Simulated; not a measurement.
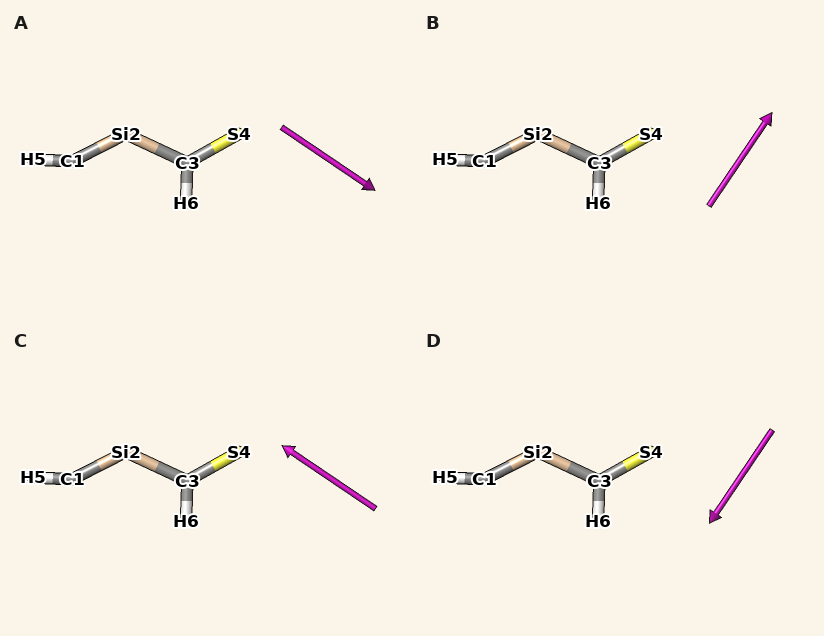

The same molecule four times, each with an arrow. The computed structure is the end point of a PBE0-D4/def2-TZVP optimisation. No frequency run is at hand to confirm it as a minimum. Properties computed with RKS PBE0-D4/def2-TZVP.

Which arrow points along the dipole moment, from the negative to the positive end?

D. The dipole moment is 0.32 D; it points from the side of S4 to the side of H5 (the outermost atoms at the two ends).

Timing: the PBE0-D4/def2-TZVP run behind this (6 atoms in its input) needed 26 s of wall time on 2 threads of Arm Neoverse V2. The host was shared, and the program was a development build.
